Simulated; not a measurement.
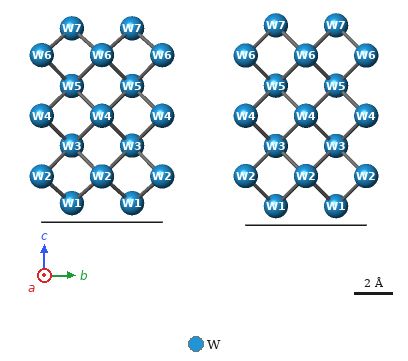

Two geometries of a slab of composition W (cut from the Im-3m phase), drawn at one scale. One is the start of a relaxation, the other its converged end. Style: ball-and-stick. Shown: the 3 × 2 repeat of the cell, outlined in the plane, without the vacuum, along the a axis.

Theory: DFT PBE, scalar-relativistic, plane waves, PAW. (plane-wave cutoff 420 eV; k-point mesh 11 × 11 × 1; occupations gaussian; smearing width 0.1 eV; no spin polarisation; dipole correction; atoms relaxed in a fixed cell; force threshold 0.02 eV/Å; at most 60 steps)

Which of the two is the end point?

The left one is the relaxed one. The slab is the (1 0 0) face of W. Over 4 accepted moves (5 points after the start) the energy falls by 0.352 eV per cell of the calculation. Largest force component: 1.8 eV/Å at the start, 0.0043 eV/Å at the end. 1 step only repeated the SCF at the same geometry. The largest moves relative to the structure's centre, 0.16 Å, are those of W1 and W7. W7 goes along the normal (−c). The lattice vectors keep their values. Near-neighbour distances that change, for instance: W1–W3 3.184 → 3.041 Å, W1–W2 2.757 → 2.659 Å, W3–W5 3.184 → 3.154 Å, W2–W3 2.757 → 2.777 Å. Bond angles that change, for instance: W2–W1–W2 109.5° → 115.7°, W2–W1–W2 70.5° → 73.6°. Cost: 2 min on 2 threads of Arm Neoverse V1, on a shared host, peak memory 0.6 GiB.
